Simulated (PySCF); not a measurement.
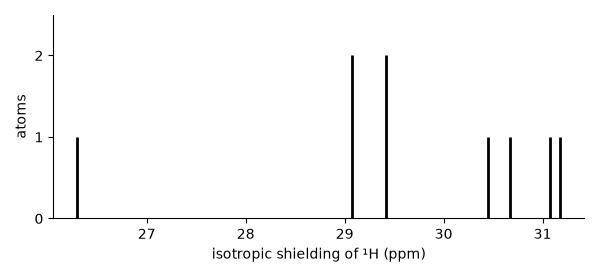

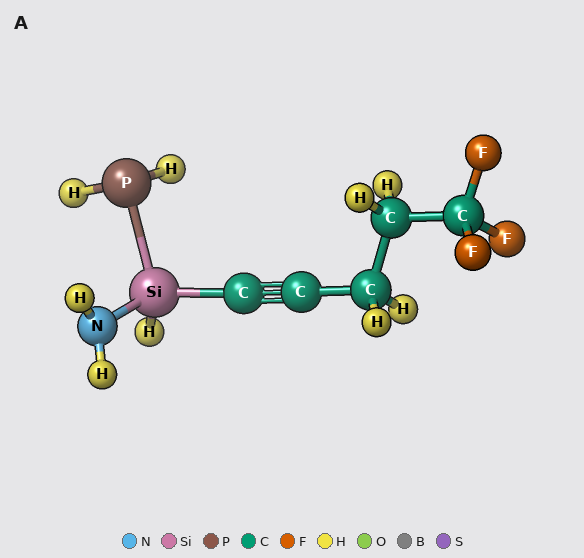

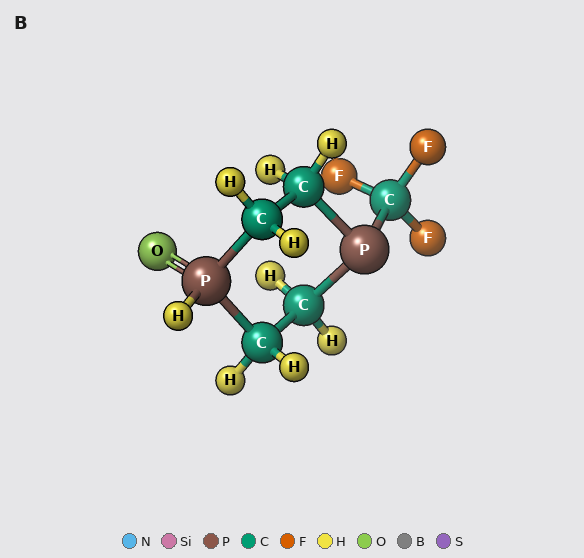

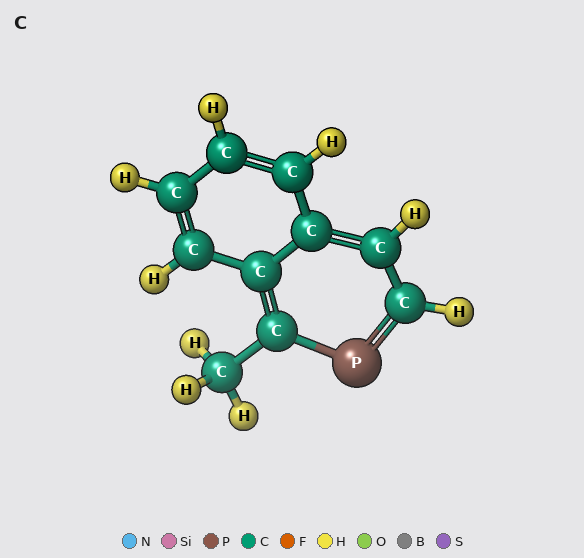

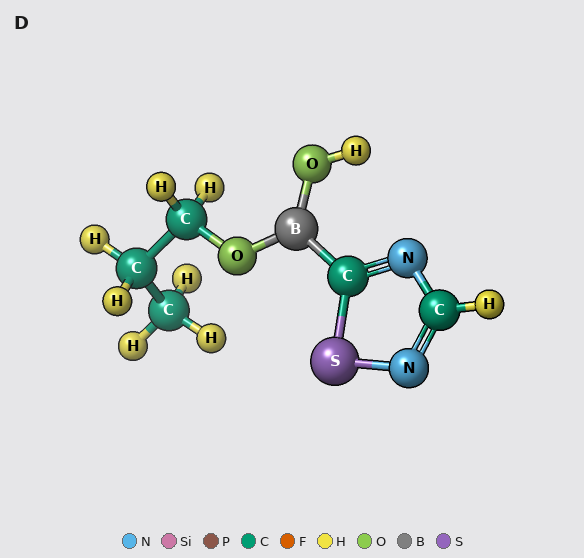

The sticks are computed shieldings of one of the molecules, for one fixed geometry (GFN2-xTB) with near-equal lines merged to their mean. Low shielding means a high chemical shift. Method: GIAO PBE0/pcSseg-1 NMR shielding, non-relativistic, gas phase (PySCF 2.14.0).

> Match the spectrum to a structure.

A, `N[Si@@H](P)C#CCCC(F)(F)F`. Its 9 H atoms give lines at 26.30, 29.08 (2 atoms), 29.42 (2 atoms), 30.45, 30.67, 31.08, 31.18 ppm.

The geometry is semi-empirical. Around B, P, Si such bond lengths and angles can be off by a tenth of an ångström or more and by several degrees, and values that hang on the shape move with them.

Time and hardware: 4 timed runs behind this (PBE0/pcSseg-1 NMR shielding; inputs of 20 atoms) took 56 to 73 s of wall time each, on one thread of Arm Neoverse V1. The hosts were shared, so the times are rough.
